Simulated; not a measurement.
**NO on Pt(111), fcc start, 2x2 cell: photoemission fingerprints**

Wanted: core-level shifts and unfolded surface bands for NO on Pt(111), fcc start, 2x2 cell.

Method: DFT, PBE, plane-wave PAW, scalar-relativistic; PAW set soft_1, in the first sound run; inputs show where later runs differ.

## Step 1: The structure

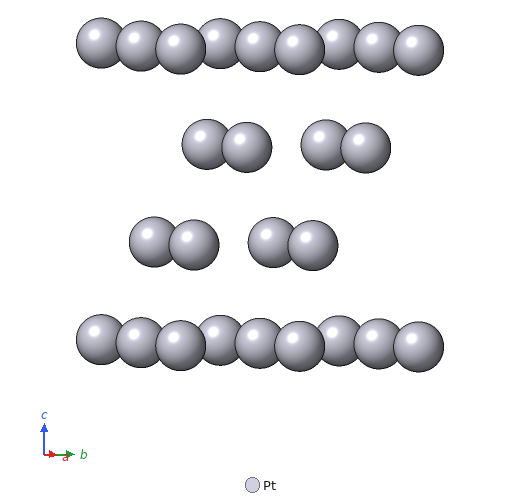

The cell as given, from the side, with the c axis up (platinum light grey). 2×2×1 cells are drawn. Some periodic images of atoms are drawn too.

The cell holds 4 atoms: 4 Pt. Cell: a = 2.807 Å, b = 2.807 Å, c = 21.876 Å, α = 90.0°, β = 90.0°, γ = 60.0°. It derives from Pt. Vacuum lies along c.

## Step 2: The clean face

The clean face is the reference for what the added atoms change.

The input, input.yaml:

```yaml
crystal:
  lattice:
    - [2.8072139213, 0.0, 0.0]
    - [1.4036069607, 2.4311185697, 0.0]
    - [0.0, 0.0, 21.876241706]
  atoms:
    - { symbol: Pt, position: [0.0, 0.0, 0.657162318] }
    - { symbol: Pt, position: [0.666666667, 0.666666667, 0.552387439] }
    - { symbol: Pt, position: [0.333333333, 0.333333333, 0.447612561] }
    - { symbol: Pt, position: [0.0, 0.0, 0.342837682] }
kpoints:
  mp_grid: { grid: [18, 18, 1] }
scf:
  occupations: { method: fermi_dirac, width: 0.05 }
  n_extra_bands: 12
hamiltonian:
  xc: pbe
  pseudopotentials: { kind: paw, paw: { folder: soft_1 } }
output:
  forces: true
  write_potential: true
  volumetric_format: []
  dos:
    projected: true
    de: 0.05
    e_range: [-30, 12]
    method: { smearing: { sigma: 0.1, scheme: gaussian } }
efield:
  axis: 3
  dipole_correction: true
relax:
  f_tol: 0.03
  max_steps: 50
  constraints: [{ sites: [2, 3] }]
```

Launch:

```
> dft run input.yaml --threads 8 --pin off --max-ram 40960MiB --backend cuda --events-out ev --progress --plain --runs-dir out
```

Numbers of over 12 decimals in the logs are rounded to 6 here.

The log of the run:

```text
The last accepted step is kept in <dir> (removed where the run ends without a failure and the disk answers)
scf.n_extra_bands = 12 over 36 filled bands (N_el = 72.0): the run solves 48 bands
Engine: dft, aarch64-unknown-linux-gnu
Pseudopotentials: kind: paw
Pseudopotential: Pt, paw, valence charge 18, recommended cutoff 420 eV (normal), soft_1/Pt.paw
Functional definition: PBE
  parameter kappa = 0.804
  parameter beta = 0.066725
  exchange = pbe_x(kappa = kappa, mu = beta*pi^2/3)
  correlation = pbe_c(beta = beta)
[...]
Crystal: 4 atoms, lattice volume = 149.298 Å³
Basis set: ecut = 420 eV, 2941 PW (Γ), exchange–correlation on 40×40×300 points (8 copies of the dense FFT grid, shifted against one another)
Bands: 48, of which v1, the nominal top of the filled ones, is band 36 counted from 1 (35 counted from 0)
Symmetry: 6 space group operations
k-points: 37 of 324 (time reversal used)
Non-local potential: Pt, projectors of the file, l = 0: 3, l = 1: 2, l = 2: 2, l = 3: 1
PAW form: soft (Blöchl's): semilocal exchange-correlation on the pseudo side does not see the compensation charge
PAW one-centre angular grid: Pt, 590 points (default); XC on 64 Gauss nodes
Initial density: superposition of atomic densities (neutral atoms: chi_scale 0, normalization atom)
Initial wavefunctions: pseudopotential atomic-orbital guess
[...]
Functional: x = pbe(κ = 0.804, μ = 0.219515), c = pbe(β = 0.066725)
SCF iter   1: F=—  HF=-50098.976165 eV  |F-HF|=—  |Δ(HF+E_count)|=         —  Δρ=5.70e-2  dr2=5.82e0  ethr=3.10e-3  p=0.000 e·Å  D=2.16e-13 V/Å  ΔV_dip=-0.00 eV  dr2_dipole=2.39e-10  V_vac-E_F(+/−)=4.70/4.70 eV  ⟨swp⟩=7.8  Hψ=7826  notcnv=0  defer=30
efield: sawtooth ramp at fractional position 0.9500 (placed from the atoms, in the widest stretch of the axis that holds none; the zero of the levels goes with the place), width 0.1000; the density the first Hamiltonian is built on has a dipole p = 0.000 e·Å; the dipole correction subtracts the counter field D = 2.16e-13 V/Å, which shifts the + side's vacuum level by -0.00 eV against the − side's; the planar-averaged density in the ramp window peaks in size at 5.4e-6 e/Å³
preconditioner: auto → LDOS  [metal: Δε(μ)=0.009 eV  Ē_g=9.234 eV  σ=0.050 eV  W_gap=0.04  n_scr=16 (ndim 8)  ℏωp=19.2 eV  f_vac=0.528  D(μ)=8.32/eV (n_scr^D=100)  β→1.0]
SCF iter   2: F=—  HF=-50098.667359 eV  |F-HF|=—  |Δ(HF+E_count)|=   3.09e-1  Δρ=4.67e-2  dr2=3.84e0  ethr=3.10e-3  p=0.000 e·Å  D=3.07e-5 V/Å  ΔV_dip=-0.00 eV  dr2_dipole=1.22e-7  V_vac-E_F(+/−)=5.85/5.85 eV  ⟨swp⟩=2.9  Hψ=4386  notcnv=0  defer=115
[...]
SCF iter   8: F=-50097.602252 eV  HF=-50097.602263 eV  |F-HF|=1.13e-5  |Δ(HF+E_count)|=   8.27e-5  Δρ=9.42e-5  dr2=1.44e-5  ethr=3.12e-8  p=-0.000 e·Å  D=-8.64e-8 V/Å  ΔV_dip=0.00 eV  dr2_dipole=4.56e-12  V_vac-E_F(+/−)=5.68/5.68 eV  ⟨swp⟩=20.0  Hψ=19647  notcnv=0
SCF 1 converged in 8 iterations: F = -50097.602252 eV  dr2 = 1.44e-5
  greatest PAW one-centre occupation: 1.000 electrons in one spin orbital (limit 2), on the Pt atom at site 2 (counted from 0), in its partial waves of l = 0
relax step   1: F+E_penalty+E_count = -50097.60225176 eV  Δ(F+E_penalty+E_count) = +0.000e0 eV  max|allowed force component| = 2.170e-1 eV/Å  Δτ_max = 0.0000 Å  (8 SCF iters, dr2 threshold 2.25e-5 eV, accepted)
[...]
iter 1 solved again at ethr=2.32e-5 eV; its pass at ethr=3.10e-3 eV (dr2=1.67e-2 eV) is discarded
SCF iter   1: F=—  HF=-50097.601079 eV  |F-HF|=—  |Δ(HF+E_count)|=         —  Δρ=2.61e-3  dr2=1.75e-2  ethr=2.32e-5  p=-0.000 e·Å  D=-8.12e-8 V/Å  ΔV_dip=0.00 eV  dr2_dipole=5.90e-3  V_vac-E_F(+/−)=5.67/5.67 eV  ⟨swp⟩=2.0  Hψ=5546  notcnv=0  defer=128
efield: sawtooth ramp at fractional position 0.9500 (handed on by an earlier solve), width 0.1000; the density the first Hamiltonian is built on has a dipole p = -0.000 e·Å; the dipole correction subtracts the counter field D = -8.12e-8 V/Å, which shifts the + side's vacuum level by +0.00 eV against the − side's; the planar-averaged density in the ramp window peaks in size at 1.2e-5 e/Å³
[...]
SCF 2 converged in 7 iterations: F = -50097.600728 eV  dr2 = 2.28e-6
relax step   2: F+E_penalty+E_count = -50097.60072794 eV  Δ(F+E_penalty+E_count) = +1.524e-3 eV  max|allowed force component| = 2.950e-1 eV/Å  Δτ_max = 0.0477 Å  (7 SCF iters, dr2 threshold 2.94e-6 eV, rejected (line search))
[...]
SCF 3 converged in 9 iterations: F = -50097.604268 eV  dr2 = 6.95e-9
relax step   3: F+E_penalty+E_count = -50097.60426763 eV  Δ(F+E_penalty+E_count) = -2.016e-3 eV  max|allowed force component| = 5.769e-3 eV/Å  Δτ_max = 0.0227 Å  (9 SCF iters, accepted)
[...]
SCF converged after 9 iterations
Free energy (F): -50097.604268 eV
Harris-Foulkes:  -50097.604268 eV  (|F-HF|=3.78e-9)
Internal energy: -50097.535110 eV  (E = F + TS)
E sigma→0 (E₀):  -50097.569689 eV
Entropy (-TS):   -0.069158 eV (-17.290 meV/atom)
Fermi energy:    6.006583 eV
Dipole field:    D = -0.000223 V/Å  (p = -0.000184 e·Å, saw-weighted, corrected)
Work function:   Φ+ = 5.6769 eV   Φ− = 5.6720 eV
Levels:          The Fermi level and band energies are counted from a zero that moves with the ramp; work functions are not
--- Per-component energies (eV) ---
  E_band       = -1733.560344
  E_kinetic    = 2381.356210
  E_local      = -93373.323712  (includes V_loc(G=0)·N_el)
  E_nonlocal   = 815.170665
  E_hartree    = 45396.390638
  E_xc         = -925.484422
  E_vxc        = -1080.184093  (∫ρ·V_xc dr)
  E_paw        = -37934.895188  (= ΣΔE_a)
  E_vpaw       = -1269.353620  (= ΣTr[D̂ρ^β])
  E_aug_tail   = 0.004649  (compensation charges beyond the density's cutoff)
  E_efield     = 0.000000  (sawtooth field / dipole correction)
  E_vefield    = -0.000126  (∫n·V_field dr)
  E_ewald      = 33543.246049
  E_smearing   = -0.069158  (= −TS)
  E_closure    = 0.000000  (closes the sum)
  Σ components = -50097.604268   (vs F -50097.604268, Δ=0.00e0)
--- Forces (eV/Å), atoms counted from 1 ---
  atom   1  Pt    -0.00000000     0.00000000     0.00176983
  atom   2  Pt    -0.00000000     0.00000000     0.00576883
  atom   3  Pt    -0.00000000    -0.00000000     0.07411534
  atom   4  Pt     0.00000000    -0.00000000    -0.08166702
  max |Σ_I F_I| component: 1.30e-5 eV/Å
--- Band table (eV; the first three rows and the last of 37) ---
  k-point 0: bands = [... 32 lower, 4.4933, 4.8303, 4.8303, 5.5236, 5.5236, 5.6654, 5.9921, 5.9921, ... 8 higher]
  k-point 1: bands = [... 32 lower, 4.4343, 4.8454, 4.8658, 5.0889, 5.5216, 5.5620, 5.9977, 6.2167, ... 8 higher]
  k-point 2: bands = [... 32 lower, 4.3243, 4.5317, 4.8297, 4.8552, 5.4553, 5.5159, 6.0126, 6.8548, ... 8 higher]
  k-point 36: bands = [... 32 lower, 5.3689, 5.7274, 5.7498, 5.7519, 10.7188, 10.7906, 10.7913, 11.5021, ... 8 higher]
--- Relaxed structure (3 steps of the walk, 2 accepted, 0 SCFs on fresh bases) ---
  F+E_penalty+E_count = -50097.60426763 eV   max|allowed force component| = 5.769e-3 eV/Å
  atoms:
    - { symbol: Pt, position: [2.315381279280653e-19, -1.157690639619711e-19, 0.656761] }
    - { symbol: Pt, position: [0.666667, 0.666667, 0.551352] }
    - { symbol: Pt, position: [0.333333, 0.333333, 0.447613] }
    - { symbol: Pt, position: [0.0, 0.0, 0.342838] }
```

Elapsed: 3.3 s, on 1 × NVIDIA GB200 with 8 threads of Arm Neoverse V2, shared host; peak memory 1.2 GiB; 8.3 s of CPU time.

Relaxation path:

```csv
step,energy less that of the first step (eV),largest force component (eV/Å)
1,0.0000,0.2170
2,0.0015,0.2950
3,-0.0020,0.0058
```

Relaxation step 2 was tried and not accepted.

The run keeps the 6 symmetry operations that it works with, so distortions that break them were not tested.

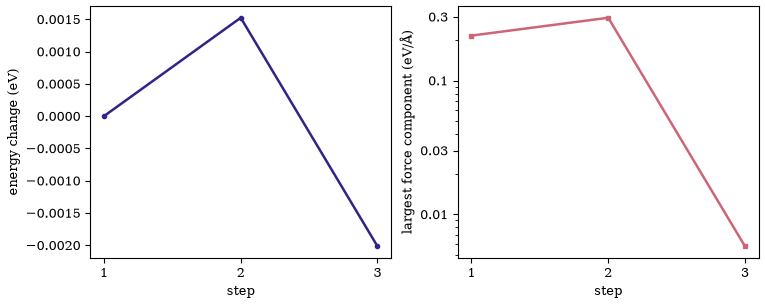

Energy and largest force along the relaxation.

The atoms that moved most (Å):

```csv
atom,dx,dy,dz,length
Pt2,0.000,0.000,-0.023,0.023
Pt1,0.000,0.000,-0.009,0.009
```

The relaxed structure:

```xyz
4
Lattice="2.8072 0.0000 0.0000 1.4036 2.4311 0.0000 0.0000 0.0000 21.8762" Properties=species:S:1:pos:R:3
Pt    0.0000    0.0000   14.3675
Pt    2.8072    1.6207   12.0615
Pt    1.4036    0.8104    9.7921
Pt    0.0000    0.0000    7.5000
```

Numbers from this step:

| Property | Result |
| --- | --- |
| free energy | -50097.6043 eV |
| energy at zero smearing | -50097.5697 eV |
| smearing term TS | 0.06916 eV |
| Fermi energy | 6.007 eV |
| symmetry operations | 6 |
| zero of energy | Fermi level |
| share of occupied states in no projected shell | 0.0134 of the occupied states in the window |
| DOS at the Fermi level | 8.657 states/eV/cell |
| work function, upper face | 5.677 eV |
| work function, lower face | 5.672 eV |

The planar mean, electrostatic potential oscillates, so the rows of the table below give means over windows of 2 Å about each position, cut where the curve ends. Its maxima inside the range that stand out by 2 % of the span (Å: eV): 8.6: 0.136, 10.9: -0.252, 13.3: 0.231. Its minima: 7.4: -22.4, 9.8: -22.8, 12.1: -22.7, 14.3: -22.3.

From the Fermi level. Planar mean, electrostatic potential against z; means over each step:

```csv
z (Å),"planar mean, electrostatic potential (eV)"
0,5.67
2,5.67
4,5.66
6,2.11
8,-11.5
10,-12.9
12,-13.0
14,-11.9
16,3.21
18,5.67
20,5.68
```

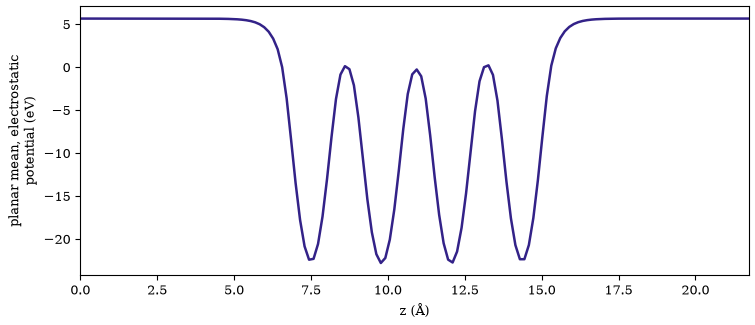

Planar mean, electrostatic potential, plotted against z.

The spectra weight each projected shell by its atomic cross section (Dirac–Hartree–Slater) and angular factor, for unpolarised light with the analyser at 45° from the beam. Broadening, on top of any smearing of the DOS itself: a Gaussian of 0.35 eV and a Lorentzian of 0.2 eV plus 0 times the binding energy (full widths), Fermi edge at 20 K. Each atom is damped by exp[−depth/(λ cos θ)], θ = 30° from the normal, λ from the universal curve. Curves are cut 10 eV under the photon energy, above any shell that the free atom's threshold puts out of reach, or at the lower edge of the window: 11 eV at 21.2 eV, 11 eV at 60 eV, 11 eV at 1486.7 eV, 11 eV at 2984.3 eV and 11 eV at 8047.8 eV. Dipole terms alone, which is rough above 3 keV; no background, satellites or final-state effects.

How the area divides among the shells (%):

```csv
shell,21.2 eV,60 eV,1486.7 eV,2984.3 eV,8047.8 eV
Pt 6s,0.2,0.1,1.1,1.6,3.7
Pt 5d,99.7,99.9,98.8,98.3,96.2
```

Cross sections used, in Mb an electron:

```csv
shell,21.2 eV,60 eV,1486.7 eV,2984.3 eV,8047.8 eV
Pt 6s,0.067,0.011,2.6e-4,8.4e-5,1.4e-5
Pt 5d,3.6,1.1,0.0022,5.1e-4,3.4e-5
```

At the Fermi level the DOS is 8.66 states/eV a cell, and on the broadened curves Pt 5d holds 96 % of the total there.

[end of part 1 of 5]

[Logs are printed without paths, hosts, clocks, repeated set-up lines and the standing remarks that a program may print on its own settings, such as how far it seeks lower states.]

[Hosts, paths, dates, database ids (printed as entryN), source tags and the programs' standing remarks are cut or masked in the printed files.]

[Maps of the electrostatic potential energy from the program leave out the sawtooth potential of an applied field or a dipole correction, so their vacuum need not be flat; work functions include it.]
